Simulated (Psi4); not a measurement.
## Single-point calculation of SiH$_{4}$ (part 1 of 2)

System: SiH$_{4}$, multiplicity 3, SMILES [SiH4].
Method: OMP2/cc-pVTZ, UHF (Psi4 1.11).

The run did not end well. The geometry is that of the parent species in another charge or spin state. The geometry comes from this level: PBE0-D4/def2-TZVP.

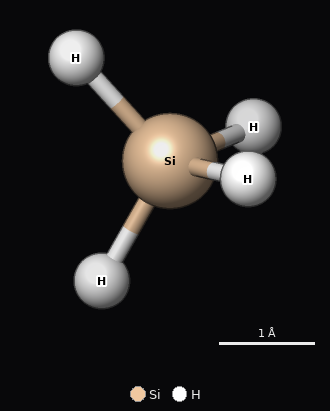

Figure 1. The structure as given in the input (ball-and-stick view, seen at a tilt).

**Input file (calc.inp)**
```
memory 1600 MB

molecule system {
  0 3
  Si     0.000000     0.000000    -0.000100
  H      0.967600    -0.688400     0.890900
  H     -1.331000     0.044900     0.656000
  H     -0.105100    -0.740300    -1.282600
  H      0.468500     1.383800    -0.264200
  symmetry c1
  no_reorient
  no_com
}

set {
  reference       uhf
  puream          true
  e_convergence   1e-09
  d_convergence   1e-08
  scf_type        pk
  num_frozen_docc 5
  maxiter         200
}

E, wfn = energy('omp2/cc-pVTZ', return_wfn=True)
```

Launch command:
```bash
psi4 -i calc.inp -o calc.out -n 1
```

**Output**
```
Psi4 1.11 release

   => Loading Basis Set <=

    Name: CC-PVTZ
    Role: ORBITAL
    Keyword: BASIS

         ---------------------------------------------------------
                                   SCF
                              UHF Reference
                        1 Threads,   1525 MiB Core
         ---------------------------------------------------------

  ==> Geometry <==

    Molecular point group: c1
    Full point group: C1

    Geometry (in Angstrom), charge = 0, multiplicity = 3:

       Center              X                  Y                   Z               Mass
    ------------   -----------------  -----------------  -----------------  -----------------
         SI           0.000000000000     0.000000000000    -0.000100000000    27.976926534650
         H            0.967600000000    -0.688400000000     0.890900000000     1.007825032230
         H           -1.331000000000     0.044900000000     0.656000000000     1.007825032230
         H           -0.105100000000    -0.740300000000    -1.282600000000     1.007825032230
         H            0.468500000000     1.383800000000    -0.264200000000     1.007825032230

  Running in c1 symmetry.

  Rotational constants: A =      2.84607  B =      2.84604  C =      2.84571 [cm^-1]
  Rotational constants: A =  85323.15224  B =  85321.99183  C =  85312.19847 [MHz]
  Nuclear repulsion =   21.270588269772578

  Charge       = 0
  Multiplicity = 3
  Electrons    = 18
  Nalpha       = 10
  Nbeta        = 8

  ==> Algorithm <==

  SCF Algorithm Type is PK.
  DIIS enabled.
  MOM disabled.
  Fractional occupation disabled.
  Guess Type is SAD.
  Energy threshold   = 1.00e-09
  Density threshold  = 1.00e-08
  Integral threshold = 1.00e-12

  ==> Primary Basis <==

  Basis Set: CC-PVTZ
    Blend: CC-PVTZ
    Number of shells: 36
    Number of basis functions: 90
    Number of Cartesian functions: 99
    Spherical Harmonics?: true
    Max angular momentum: 3

  ==> Integral Setup <==

  Using in-core PK algorithm.
   Calculation information:
      Number of atoms:                   5
      Number of AO shells:              36
      Number of primitives:             92
      Number of atomic orbitals:        99
      Number of basis functions:        90

      Integral cutoff                 1.00e-12
      Number of threads:                 1

  Performing in-core PK
  Using 16773120 doubles for integral storage.
  We computed 222111 shell quartets total.
  Whereas there are 222111 unique shell quartets.

  ==> DiskJK: Disk-Based J/K Matrices <==

    J tasked:                  Yes
    K tasked:                  Yes
    wK tasked:                  No
    Memory [MiB]:             1144
    Schwarz Cutoff:          1E-12

  Minimum eigenvalue in the overlap matrix is 2.2583860860E-03.
  Reciprocal condition number of the overlap matrix is 4.2617630246E-04.
    Using symmetric orthogonalization.

  ==> Pre-Iterations <==

  SCF Guess: Superposition of Atomic Densities via on-the-fly atomic UHF (no occupation information).

   -------------------------
    Irrep   Nso     Nmo
   -------------------------
     A         90      90
   -------------------------
    Total      90      90
   -------------------------

  ==> Iterations <==

                        Total Energy        Delta E     RMS |[F,P]|

   @UHF iter SAD:  -290.75911961567971   -2.90759e+02   0.00000e+00
   @UHF iter   1:  -290.88475362878654   -1.25634e-01   2.08985e-03 ADIIS/DIIS
   @UHF iter   2:  -290.92014127420828   -3.53876e-02   7.27243e-04 ADIIS/DIIS
   @UHF iter   3:  -290.92653025141618   -6.38898e-03   3.34751e-04 ADIIS/DIIS
   @UHF iter   4:  -290.92856325370252   -2.03300e-03   1.24992e-04 ADIIS/DIIS
   @UHF iter   5:  -290.92907964048101   -5.16387e-04   6.77887e-05 DIIS
   @UHF iter   6:  -290.92931554454844   -2.35904e-04   5.93469e-05 DIIS
   @UHF iter   7:  -290.92951840556634   -2.02861e-04   6.00232e-05 DIIS
   @UHF iter   8:  -290.92943799412643    8.04114e-05   5.88135e-05 DIIS
   @UHF iter   9:  -290.92896411592210    4.73878e-04   4.12169e-05 DIIS
[... 43 lines of further cycles ...]
   @UHF iter  53:  -290.92892700457361   -1.14110e-08   4.59918e-07 DIIS
   @UHF iter  54:  -290.92892700405821    5.15399e-10   3.68655e-07 DIIS
   @UHF iter  55:  -290.92892700583178   -1.77357e-09   7.15199e-07 DIIS
   @UHF iter  56:  -290.92892700936193   -3.53015e-09   5.36420e-07 DIIS
   @UHF iter  57:  -290.92892700768959    1.67233e-09   5.13136e-07 DIIS
   @UHF iter  58:  -290.92892701199355   -4.30396e-09   1.72301e-07 DIIS
   @UHF iter  59:  -290.92892701096554    1.02801e-09   1.43643e-07 DIIS
   @UHF iter  60:  -290.92892701239549   -1.42995e-09   3.63340e-08 DIIS
   @UHF iter  61:  -290.92892701235866    3.68345e-11   2.24198e-08 DIIS
   @UHF iter  62:  -290.92892701240282   -4.41673e-11   1.79703e-09 DIIS
  Energy and wave function converged.

  ==> Post-Iterations <==

   @Spin Contamination Metric:   8.400767653E-02
   @S^2 Expected:                2.000000000E+00
   @S^2 Observed:                2.084007677E+00
   @S   Expected:                1.000000000E+00
   @S   Observed:                1.000000000E+00

    Orbital Energies [Eh]
    ---------------------

    Alpha Occupied:

       1A    -68.807610     2A     -6.156486     3A     -4.272242
       4A     -4.260687     5A     -4.259057     6A     -0.820141
       7A     -0.660304     8A     -0.547793     9A     -0.476014
      10A     -0.128196

    Alpha Virtual:

      11A      0.117851    12A      0.134060    13A      0.145584
      14A      0.253372    15A      0.282272    16A      0.285557
      17A      0.307144    18A      0.308812    19A      0.354204
      20A      0.390848    21A      0.417299    22A      0.422497
      23A      0.513258    24A      0.667753    25A      0.709175
      26A      0.718627    27A      0.764710    28A      0.791506
      29A      0.824743    30A      0.977945    31A      0.980340
      32A      0.994596    33A      1.115613    34A      1.129710
      35A      1.152430    36A      1.162162    37A      1.164351
      38A      1.315760    39A      1.323758    40A      1.347550
      41A      1.532116    42A      1.533418    43A      1.537753
      44A      1.543033    45A      1.551578    46A      1.562741
      47A      1.572271    48A      1.732753    49A      1.780056
      50A      1.816517    51A      2.531595    52A      2.570497
      53A      2.636656    54A      2.799295    55A      3.052715
      56A      3.083186    57A      3.098917    58A      3.344266
      59A      3.344331    60A      3.408328    61A      3.411284
      62A      3.458735    63A      3.580182    64A      3.622201
      65A      3.643542    66A      3.765340    67A      3.784660
      68A      3.794665    69A      3.803987    70A      3.810427
      71A      3.884781    72A      3.891988    73A      3.951915
      74A      3.964346    75A      4.127987    76A      4.147880
      77A      4.155240    78A      4.166831    79A      4.186684
      80A      4.224518    81A      4.374973    82A      4.427166
      83A      4.434436    84A      4.456848    85A      4.504751
      86A      4.507210    87A      4.837921    88A      4.900772
      89A      4.957500    90A      5.950646

    Beta Occupied:

       1A    -68.804808     2A     -6.153561     3A     -4.261008
       4A     -4.258335     5A     -4.250238     6A     -0.692402
       7A     -0.481804     8A     -0.456182

    Beta Virtual:

       9A     -0.138293    10A      0.132103    11A      0.160280
      12A      0.169776    13A      0.188596    14A      0.304775
      15A      0.306264    16A      0.314159    17A      0.328849
      18A      0.344052    19A      0.407866    20A      0.420190
      21A      0.442695    22A      0.470811    23A      0.555035
      24A      0.731868    25A      0.732195    26A      0.741709
      27A      0.831814    28A      0.841192    29A      0.845200
      30A      1.012052    31A      1.014326    32A      1.020006
      33A      1.137593    34A      1.142860    35A      1.166540
      36A      1.181344    37A      1.207356    38A      1.336935
      39A      1.340828    40A      1.384145    41A      1.551262
      42A      1.554246    43A      1.561463    44A      1.568466
      45A      1.577855    46A      1.580584    47A      1.586319
      48A      1.768725    49A      1.793845    50A      1.821055
      51A      2.604600    52A      2.616346    53A      2.634342
      54A      2.826294    55A      3.092008    56A      3.097721
      57A      3.098105    58A      3.376796    59A      3.381145
      60A      3.426267    61A      3.437866    62A      3.466801
      63A      3.612098    64A      3.643318    65A      3.663655
      66A      3.801576    67A      3.814807    68A      3.820794
      69A      3.838394    70A      3.846458    71A      3.886049
      72A      3.933155    73A      3.966700    74A      3.973986
      75A      4.162163    76A      4.175877    77A      4.187903
      78A      4.188796    79A      4.206826    80A      4.222481
      81A      4.411020    82A      4.438592    83A      4.447853
      84A      4.483244    85A      4.507736    86A      4.511121
      87A      4.871609    88A      4.915246    89A      4.955721
      90A      5.961483

    Final Occupation by Irrep:
              A
    DOCC [     8 ]
    SOCC [     2 ]
    NA   [    10 ]
    NB   [     8 ]

  @UHF Final Energy:  -290.92892701240282

   => Energetics <=

    Nuclear Repulsion Energy =             21.2705882697725777
    One-Electron Energy =                -444.6521647386740597
    Two-Electron Energy =                 132.4526494564986479
    Total Energy =                       -290.9289270124028235

  UHF NO Occupations:
  HONO-2 :    8  A 1.9643308
  HONO-1 :    9  A 1.0000000
  HONO-0 :   10  A 1.0000000
  LUNO+0 :   11  A 0.0356692
  LUNO+1 :   12  A 0.0057692
  LUNO+2 :   13  A 0.0012143
  LUNO+3 :   14  A 0.0000032

Computation Completed

Properties will be evaluated at   0.000000,   0.000000,   0.000000 [a0]

Properties computed using the SCF density matrix

 Multipole Moments:

 ------------------------------------------------------------------------------------
     Multipole            Electronic (a.u.)      Nuclear  (a.u.)        Total (a.u.)
 ------------------------------------------------------------------------------------

 L = 1.  Multiply by 2.5417464519 to convert [e a0] to [Debye]
 Dipole X            :         -0.1079132            0.0000000           -0.1079132
 Dipole Y            :         -0.4562378            0.0000000           -0.4562378
 Dipole Z            :          1.0148246           -0.0024566            1.0123680
 Magnitude           :                                                    1.1156554

 ------------------------------------------------------------------------------------

	total time  =          6 seconds =       0.10 minutes
  Constructing Basis Sets for DFOCC...

   => Loading Basis Set <=

    Name: (CC-PVTZ AUX)
    Role: JKFIT
    Keyword: DF_BASIS_SCF

   => Loading Basis Set <=

    Name: (CC-PVTZ AUX)
    Role: RIFIT
    Keyword: DF_BASIS_CC
```

Cost: the Psi4 run behind this (5 atoms in its input) lasted 72 s of wall time on one thread of Intel Xeon Platinum 8275CL (Skylake/Cascade Lake). The host was shared with other jobs, which can slow a run.
